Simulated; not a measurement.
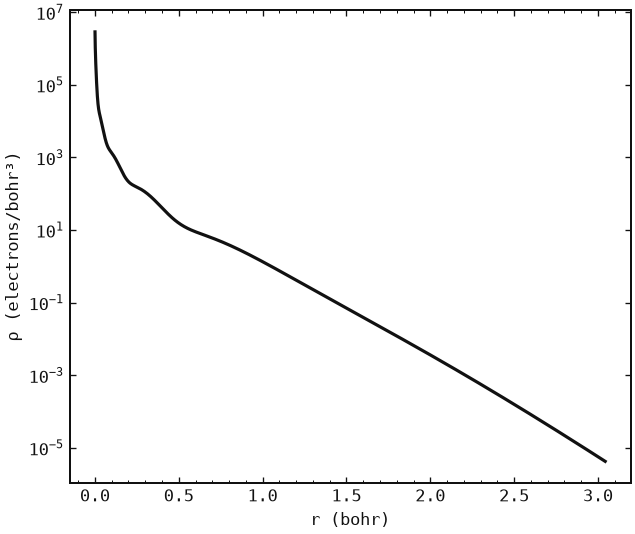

The neptunium ion Np¹⁴⁺ in the configuration [Xe] 4f14 5d10 6s1. The calculation used the in-house radial solver at this level: Dirac Kohn-Sham, PBE, spin-unpolarised, spherical densities, finite nucleus.

The plot shows the electron density ρ(r) on a logarithmic scale.

Question: Describe it and give its main numbers.

Answer: The density falls from 2.9×10⁶ electrons/bohr³ at the inner end (r = 0.00054 bohr) to 0.001 at r = 2.21 bohr, a common measure of the size of an atom or ion. The highest occupied orbital, 6s (⟨r⟩ = 1.25 bohr, −247.0 eV), is also the most diffuse and sets the fall-off far out: over the last part drawn ln ρ falls by 6.6 per bohr, against 2√(−2ε) = 8.5 for the pure exponential. The steps in the slope mark the shells; the radial density has its minima at 0.018, 0.073 and 0.21 bohr.

The run behind this took 0.18 s on one thread (processor not recorded).
